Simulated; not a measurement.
# C3H6O3: single-point calculation

The run: single-point calculation of C3H6O3, multiplicity 3. Method and program: HF/def2-SV(P), UHF.

The geometry is that of the parent species in another charge or spin state. The geometry comes from this level: PBE0-D4/def2-TZVP.

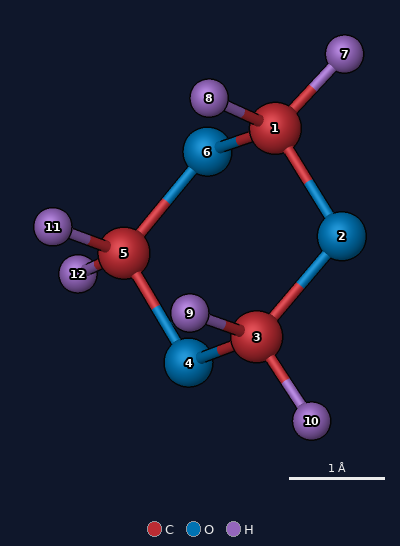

The structure (ball-and-stick view, seen at a tilt; atoms are numbered from 1 in the order of the input). Bond lengths as drawn: C–H 1.09 to 1.11 Å and C–O 1.40 Å.

Input file:
```yaml
crystal:
  periodic: [false, false, false]
  atoms:
    - {symbol: C, position_ang: [1.263760, 0.018460, 0.381760]}
    - {symbol: O, position_ang: [0.396100, 0.903550, 1.029790]}
    - {symbol: C, position_ang: [-0.789660, 1.015690, 0.296620]}
    - {symbol: O, position_ang: [-1.402230, -0.229290, 0.120720]}
    - {symbol: C, position_ang: [-0.513520, -1.101480, -0.516230]}
    - {symbol: O, position_ang: [0.675840, -1.238480, 0.206870]}
    - {symbol: H, position_ang: [2.142230, -0.108680, 1.011220]}
    - {symbol: H, position_ang: [1.545650, 0.433620, -0.602970]}
    - {symbol: H, position_ang: [-0.571510, 1.461810, -0.690750]}
    - {symbol: H, position_ang: [-1.472820, 1.646940, 0.861330]}
    - {symbol: H, position_ang: [-0.287280, -0.722120, -1.529350]}
    - {symbol: H, position_ang: [-0.986560, -2.080020, -0.568990]}
basis:
  gaussian: {orbitals: def2-SV_P_.json}
total_charge: 0
magnetization: {spin_polarized: true, initial_magnetization: 2}
hamiltonian: {xc: hf}
```

Machine: 1 thread of Intel Xeon (Sapphire Rapids), 32 GiB of memory available, shared host.

Launch command:
```bash
dft run input.yaml --threads 1 --pin off --max-ram 2610MiB --events-out events.jsonl --progress --plain --runs-dir runs
```

Output:
```
Functional definition: HF
  name "HF"
  exchange = exact_x
  correlation = 0
1020 factors; integrals over basis functions are off by at most 9.3e-4 eV
mean field evaluation 1: about -9275.5089 eV, gradient 2.4e1 eV
mean field evaluation 2: about -9275.5169 eV, gradient 2.4e1 eV
mean field evaluation 4: about -9278.7068 eV, gradient 3.3e0 eV
mean field evaluation 8: about -9279.0063 eV, gradient 2.2e-1 eV
mean field evaluation 16: about -9279.0089 eV, gradient 7.0e-3 eV
mean field evaluation 32: about -9280.0353 eV, gradient 6.9e-1 eV
mean field evaluation 64: about -9279.9422 eV, gradient 1.0e0 eV
mean field evaluation 96: about -9280.0842 eV, gradient 1.4e0 eV
mean field evaluation 128: about -9279.1924 eV, gradient 2.0e0 eV
mean field evaluation 160: about -9278.4662 eV, gradient 4.6e0 eV
mean field evaluation 192: about -9277.3193 eV, gradient 1.1e0 eV
mean field evaluation 224: about -9272.9703 eV, gradient 1.6e1 eV
mean field evaluation 256: about -9279.0147 eV, gradient 2.5e-1 eV
mean field evaluation 288: about -9280.0346 eV, gradient 6.9e-1 eV
mean field evaluation 320: about -9279.9363 eV, gradient 1.0e0 eV
mean field evaluation 352: about -9280.0702 eV, gradient 7.7e-1 eV
mean field evaluation 384: about -9279.2874 eV, gradient 1.3e0 eV
mean field evaluation 416: about -9279.1422 eV, gradient 1.8e0 eV
mean field evaluation 448: about -9277.3993 eV, gradient 4.4e0 eV
mean field evaluation 480: about -9272.9868 eV, gradient 1.6e1 eV
mean field evaluation 512: about -9279.0089 eV, gradient 4.0e-4 eV
a density is far from that of the atoms, so the factors are made again for it
1083 factors; integrals over basis functions are off by at most 8.0e-4 eV
mean field -9280.13414103 eV, -341.0386393821 hartree, gradient 1.3e-5 eV, S^2 2.010933; 0 other end points of the search recorded, 0 dependent functions left out
reference -9280.13414103 eV, -341.0386393821 hartree; 25, 23 occupied and 71, 73 virtual orbitals, 1083 factors
Total energy: -9280.13414103 eV, -341.0386393821 hartree
```

Summary:

```tsv
quantity	value
outcome	converged
total energy	−341.038639 hartree
basis functions	96
⟨S²⟩	2.011
SCF solution under orbital rotations	stable
wall time	26 s
peak memory	0.27 GiB
```
